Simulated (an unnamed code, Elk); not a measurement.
# Bonding as seen by X-rays: CdCS3

The structure of CdCS3 used here is made up (a known structure type with other elements) and was relaxed beforehand with PBE. The aim is the Fourier transform of its all-electron density, F(hkl), set beside the sum over free spherical atoms that refinements use.

Main program and level: Elk 11.2.3 (patched build); DFT, PBE, all-electron APW+lo, Dirac cores, scalar-relativistic bands, static density, no spin.

The structure was built from a prototype and need not be the compound's stable phase.

## (1) Set-up

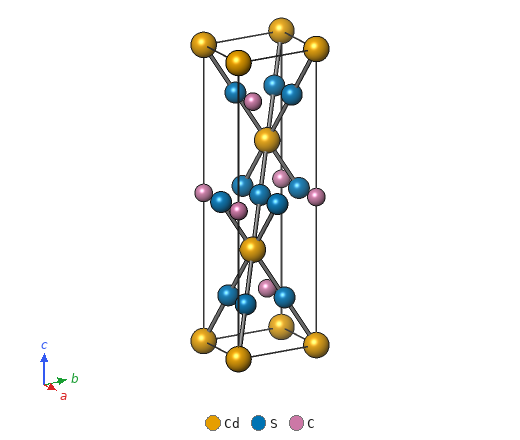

The starting structure, seen slightly off an axis (cadmium orange, sulfur blue, carbon pink). This picture shows the conventional cell, with its axes. Bonds to atoms that aren't drawn are left out. Some periodic images of atoms are drawn too.

## (2) Ground state and structure factors

An all-electron density is needed, since X-rays see the cores too. Task 0 finds the density and task 195 Fourier-transforms it; tshift is off so that phases refer to the origin typed.

elk.in

```
tasks
  0
  195

xctype
  20

spinpol
  .false.

rgkmax
  7.0

gmaxvr
  14.0

lmaxo
  7

lmaxapw
  8

swidth
  0.002

tshift
  .false.

ramdisk
  .false.

hmaxvr
  5.5

maxscl
  120

epspot
  1e-06

sppath
  './'

avec
  4.89981425842 2.82890908065 8.50078057994
  -4.89981425842 2.82890908065 8.50078057994
  0.00000000000 -5.65781816259 8.50078057951

atoms
  3
  'Cd.in'
  1
  -0.0000000000 -0.0000000000 -0.0000000000   0.000000 0.000000 0.000000
  'S.in'
  3
  0.0000000000 0.0000000000 0.5000000000   0.000000 0.000000 0.000000
  0.0000000000 0.5000000000 -0.0000000000   0.000000 0.000000 0.000000
  0.5000000000 0.0000000000 -0.0000000000   0.000000 0.000000 0.000000
  'C.in'
  1
  0.5000000000 0.5000000000 0.5000000000   0.000000 0.000000 0.000000

ngridk
  5 5 5
```

Run with:

```console
OMP_NUM_THREADS=4 elk
```

Numbers of over 12 decimals in the logs are rounded to 6 here.

Log:

```text
┌─────────────────────────┐
│ Elk code version 11.2.3 │
└─────────────────────────┘

All units are atomic (Hartree, Bohr, etc.)

┌─────────────────────────────────────────────────┐
│ Ground-state run starting from atomic densities │
└─────────────────────────────────────────────────┘

Lattice vectors :
   4.899814258       2.828909081       8.500780580
  -4.899814258       2.828909081       8.500780580
   0.000000000      -5.657818163       8.500780580

Reciprocal lattice vectors :
  0.6411656622      0.3701771676      0.2463767983
 -0.6411656622      0.3701771676      0.2463767983
 -0.3325543132E-17 -0.7403543353      0.2463767983

Unit cell volume      :    706.9824999
Brillouin zone volume :   0.3508576428

Muffin-tin inner radius fraction :   0.1000000000E-01

Nuclei treated as point charges

Species : 1 (Cd)
 parameters loaded from : Cd.in
 name : cadmium
 nuclear charge    :   -48.00000000
 electronic charge :    48.00000000
 atomic mass :    204912.7176
 muffin-tin radius :    2.600000000
 number of radial points in muffin-tin :   1193
 inner part over the whole radius :   0.9972693929E-02
 number on inner part of muffin-tin    :    850
 approximate nuclear radius :   0.8708852602E-04
 number of mesh points to nuclear radius :    426
 atomic positions (lattice), magnetic fields (Cartesian) :
  1 :   0.00000000  0.00000000  0.00000000    0.00000000  0.00000000  0.00000000

Species : 2 (S)
 parameters loaded from : S.in
 name : sulphur
 nuclear charge    :   -16.00000000
 electronic charge :    16.00000000
 atomic mass :    58450.91931
 muffin-tin radius :    2.200000000
 number of radial points in muffin-tin :    793
 inner part over the whole radius :   0.9890556315E-02
 number on inner part of muffin-tin    :    554
 approximate nuclear radius :   0.6195814986E-04
 number of mesh points to nuclear radius :    251
 atomic positions (lattice), magnetic fields (Cartesian) :
  1 :   0.00000000  0.00000000  0.50000000    0.00000000  0.00000000  0.00000000
  2 :   0.00000000  0.50000000  0.00000000    0.00000000  0.00000000  0.00000000
  3 :   0.50000000  0.00000000  0.00000000    0.00000000  0.00000000  0.00000000

Species : 3 (C)
 parameters loaded from : C.in
 name : carbon
 nuclear charge    :   -6.000000000
 electronic charge :    6.000000000
 atomic mass :    21894.16674
 muffin-tin radius :    1.800000000
 number of radial points in muffin-tin :    593
 inner part over the whole radius :   0.9914778686E-02
 number on inner part of muffin-tin    :    406
 approximate nuclear radius :   0.4747601631E-04
 number of mesh points to nuclear radius :    166
 atomic positions (lattice), magnetic fields (Cartesian) :
  1 :   0.50000000  0.50000000  0.50000000    0.00000000  0.00000000  0.00000000

Total number of atoms per unit cell :    5
Total muffin-tin volume :    231.8579154
 ratio of muffin-tin to unit cell volume :   0.3279542498

Spin treatment :
 spin-unpolarised

Number of Bravais lattice symmetries :   12
Number of crystal symmetries         :   12
Crystal has inversion symmetry
Real symmetric eigensolver will be used

k-point grid :      5     5     5
k-point offset :    0.000000000       0.000000000       0.000000000
k-point set is reduced with full crystal symmetry group
Total number of k-points :       19

Muffin-tin radius times maximum |G+k| :    7.000000000
 using average radius
Maximum |G+k| for APW functions       :    3.181818182
Maximum (1/2)|G+k|²                   :    5.061983471
Maximum |G| for potential and density :    14.00000000
Constant for pseudocharge density :    9
 order of it for each species :   16  16  16
 order of it for pair densities of each species (exact exchange by exxq0 0: 17) :   14  10   5
Radial integration step length :    1

G-vector grid sizes :     48    48    48
Number of G-vectors :    32731

Maximum angular momentum used for
 APW functions            :    8
 outer part of muffin-tin :    7
 inner part of muffin-tin :    2

Total nuclear charge    :   -102.0000000
[...]
exchange                    :     -232.00080637152
 correlation                 :     -4.673189
 electron entropic           :    -0.21588818658456E-02
 total energy                :     -6833.3382734138

Density of states at Fermi energy :    175.5271028
 (states/Hartree/unit cell)

Estimated indirect band gap :   0.6128451280E-03
 from k-point 9 to k-point 19
Estimated direct band gap   :   0.4948001659E-02
 at k-point 9

Charges :
 core                        :    62.00000000
 valence                     :    40.00000000
 interstitial                :    7.776198232
 muffin-tins (core leakage)
  species : 1 (Cd)
   atom 1                    :    46.29969724     (  0.2521876288E-03)
  species : 2 (S)
[...]
species : 3 (C)
[...]
total in muffin-tins        :    94.22380177
 total calculated charge     :    102.0000505
 total charge                :    102.0000000
 error                       :   0.5048383726E-04

RMS change in Kohn-Sham potential (target) :    1.111434168     (  0.1000000000E-05)
Absolute change in total energy (target)   :   0.9057321898     (  0.1000000000E-03)

[... loops 3 to 14 left out ...]

┌──────────────────┐
│ Loop number : 15 │
└──────────────────┘

Energies :
 Fermi                       :     0.151573
 sum of occupied eigenvalues :     -4055.0893048432
 electron kinetic            :      7107.4274851710
 core electron kinetic       :      6876.6046686807
 Coulomb                     :     -13702.084287599
 Coulomb potential           :     -10854.637664275
 nuclear-nuclear             :     -670.48131741917
 electron-nuclear            :     -15221.057297132
 Hartree                     :      2189.4543269521
 Madelung                    :     -8274.7654554617
 xc potential                :     -307.87912573878
 exchange                    :     -232.08557009182
 correlation                 :     -4.675975
 electron entropic           :    -0.24126578133285E-02
 total energy                :     -6831.4207602315

Density of states at Fermi energy :    196.9310589
 (states/Hartree/unit cell)

Estimated indirect band gap :   0.2030554476E-02
 from k-point 5 to k-point 15
Estimated direct band gap   :   0.3465204498E-02
 at k-point 16

Charges :
 core                        :    62.00000000
 valence                     :    40.00000000
 interstitial                :    7.703976165
 muffin-tins (core leakage)
  species : 1 (Cd)
[...]
species : 2 (S)
[...]
species : 3 (C)
[...]
total in muffin-tins        :    94.29602384
 total calculated charge     :    101.9999644
 total charge                :    102.0000000
 error                       :   0.3563003730E-04

RMS change in Kohn-Sham potential (target) :   0.7212698607E-06 (  0.1000000000E-05)
Absolute change in total energy (target)   :   0.3452890905E-04 (  0.1000000000E-03)

Convergence targets achieved

┌──────────────────┐
│ Loop number : 16 │
└──────────────────┘

Energies :
 Fermi                       :     0.151573
 sum of occupied eigenvalues :     -4055.0892956700
 electron kinetic            :      7107.4274902460
 core electron kinetic       :      6876.6046766758
 Coulomb                     :     -13702.084279235
 Coulomb potential           :     -10854.637661408
 nuclear-nuclear             :     -670.48131741917
 electron-nuclear            :     -15221.057282977
 Hartree                     :      2189.4543211610
 Madelung                    :     -8274.7654485313
 xc potential                :     -307.87912450814
 exchange                    :     -232.08556940397
 correlation                 :     -4.675975
 electron entropic           :    -0.24126559504474E-02
 total energy                :     -6831.4207461447

Density of states at Fermi energy :    196.9308162
 (states/Hartree/unit cell)

Estimated indirect band gap :   0.2030545075E-02
 from k-point 5 to k-point 15
Estimated direct band gap   :   0.3465207722E-02
 at k-point 16

Charges :
 core                        :    62.00000000
 valence                     :    40.00000000
 interstitial                :    7.703977169
 muffin-tins (core leakage)
  species : 1 (Cd)
[...]
species : 2 (S)
[...]
atom 2                    :    14.35609758     (  0.6804691201E-04)
   atom 3                    :    14.35609758     (  0.6804691201E-04)
  species : 3 (C)
   atom 1                    :    4.649553480     (  0.3245014385E-05)
 total in muffin-tins        :    94.29602283
 total calculated charge     :    101.9999644
 total charge                :    102.0000000
 error                       :   0.3563267308E-04

┌──────────────────────────────┐
│ Self-consistent loop stopped │
└──────────────────────────────┘

Warning : core states of species 1 leak from the muffin-tin :   0.2433003260E-03

Wrote STATE.OUT
```

It took 20 s on 4 threads of Intel Xeon at 2.60GHz (Ice Lake), shared host; peak memory 0.22 GiB.

SFACRHO.OUT:

```text

h k l indices transformed by vhmat matrix:
   1.000000000       0.000000000       0.000000000    
   0.000000000       1.000000000       0.000000000    
   0.000000000       0.000000000       1.000000000    

      h      k      l  multipl.   |H|            Re(F)            Im(F)           |F|

      0      0      0      1   0.0000000       102.00000      0.33627485E-16   102.00000    
      1      1      1      2  0.73913039      -2.5243484     -0.47271944E-14   2.5243484    
      1      0      0      6  0.78027307       52.496962      0.59859273E-15   52.496962    
      1      0      1      6  0.88934282       34.279862      0.31273392E-14   34.279862    
      2      1      1      6   1.2326187       31.930591     -0.12147322E-14   31.930591    
     -1      1      0      6   1.2823313       31.627214      0.58340371E-16   31.627214    
     -2     -1     -2      6   1.4372414       45.187019      0.19375337E-14   45.187019    
     -2     -2     -2      2   1.4782608       71.887440     -0.86162110E-14   71.887440    
      2      0      1     12   1.4800971       44.849173      0.43236419E-14   44.849173    
      1      1     -1      6   1.5010662       2.4782555      0.15525341E-14   2.4782555    
      0      0     -2      6   1.5605461       70.953804     -0.42430241E-14   70.953804    
     -2     -2      0      6   1.7786856       66.443220      0.58404747E-14   66.443220    
      3      2      2      6   1.8768323       40.838485      0.49959721E-15   40.838485    
     -3     -1     -1      6   1.9261455       3.8124549      0.16325743E-13   3.8124549    
      3      2      1     12   1.9569437       26.980458     -0.33733889E-14   26.980458    
      2     -1      0     12   1.9742273       39.959637      0.86073855E-14   39.959637    
      1     -2     -1     12   2.0198213       26.489101     -0.87856533E-14   26.489101    
     -3     -3     -2      6   2.1054744       25.956092     -0.13792436E-14   25.956092
```

Elk indexes on the primitive cell of elk.in and gives |H| = 4π sin θ/λ in inverse bohr. Below, one row stands for each form hkl of the conventional cell (m members, Friedel mates merged), F is for one primitive cell and the density is static (no thermal factor). Free-atom factors are Waasmaier and Kirfel's, and R is Σm||F|−|F'||/Σm|F|.

| hkl | m | sin θ/λ (Å⁻¹) | abs F, DFT | neutral atoms | diff. |
| --- | --- | --- | --- | --- | --- |
| 003 | 2 | 0.111 | 2.524 | 2.240 | +0.285 |
| 101 | 6 | 0.117 | 52.497 | 52.627 | -0.130 |
| 012 | 6 | 0.134 | 34.280 | 34.356 | -0.076 |
| 104 | 6 | 0.185 | 31.931 | 32.057 | -0.127 |
| 110 | 6 | 0.193 | 31.627 | 31.712 | -0.085 |
| 015 | 6 | 0.216 | 45.187 | 45.323 | -0.136 |
| 006 | 2 | 0.222 | 71.887 | 72.507 | -0.619 |
| 113 | 12 | 0.223 | 44.849 | 44.868 | -0.019 |
| 021 | 6 | 0.226 | 2.478 | 2.798 | -0.319 |
| 202 | 6 | 0.235 | 70.954 | 70.776 | +0.178 |
| 024 | 6 | 0.268 | 66.443 | 66.552 | -0.109 |
| 107 | 6 | 0.282 | 40.839 | 40.887 | -0.049 |
| 205 | 6 | 0.290 | 3.812 | 3.619 | +0.194 |
| 116 | 12 | 0.294 | 26.980 | 26.968 | +0.012 |

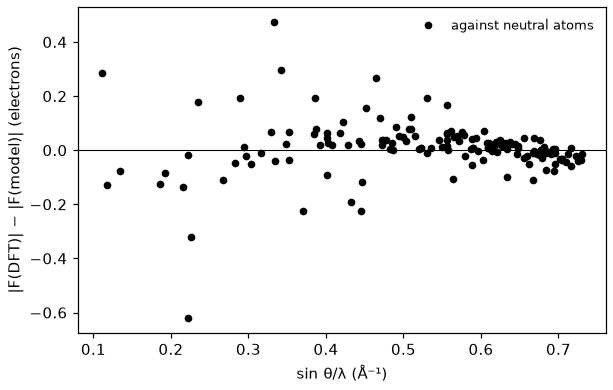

Difference between the calculated structure factors and the independent-atom ones.

## (3) The highest occupied states alone

An energy window below the Fermi level keeps the highest occupied states, to see at which angles they scatter; shallow core shells can lie inside it and anion s states outside. No new self-consistency is needed.

elk.in: that of step 2 with these lines changed.

```diff
@@ -1,3 +1,2 @@
 tasks
-  0
   195
@@ -40,2 +39,5 @@
 
+wsfac
+  -0.399670 0.451570
+
 sppath
```

Run with:

```console
OMP_NUM_THREADS=4 elk
```

Log:

```text
┌─────────────────────────────────┐
│ Elk code version 11.2.3 started │
└─────────────────────────────────┘

Info(readinput): the functional depends on the density's gradient
 muffin-tin radial points multiplied by    2.00000
 (not where nrmtscf is given)

┌────────────────────┐
│ Current task : 195 │
└────────────────────┘

Info(sfacrho): density structure factors written to SFACRHO.OUT

 Energy window :  -0.3996700000      0.4515700000

┌──────────────────┐
│ Elk code stopped │
└──────────────────┘
```

The job ended after 8.2 s (4 threads; peak memory 0.16 GiB).

States within 15 eV below the Fermi level hold 32.48 electrons; any levels below the window count with the cores, and a count that is not whole means the window cuts a band. Their amplitudes can exceed the total, where window and core parts have opposite phase:

| hkl | sin θ/λ (Å⁻¹) | abs F, window | abs F, all |
| --- | --- | --- | --- |
| 003 | 0.111 | 5.052 | 2.524 |
| 101 | 0.117 | 9.395 | 52.497 |
| 012 | 0.134 | 7.639 | 34.280 |
| 104 | 0.185 | 6.174 | 31.931 |
| 110 | 0.193 | 5.870 | 31.627 |
| 015 | 0.216 | 4.950 | 45.187 |
| 006 | 0.222 | 9.062 | 71.887 |
| 113 | 0.223 | 4.874 | 44.849 |
| 021 | 0.226 | 0.019 | 2.478 |
| 202 | 0.235 | 8.897 | 70.954 |

(Part 1 of 2 ends here.)

[Logs are printed without paths, hosts, clocks, repeated set-up lines and the standing remarks that a program may print on its own settings, such as how far it seeks lower states.]

[Hosts, paths, dates, database ids (printed as entryN), source tags and the programs' standing remarks are cut or masked in the printed files.]
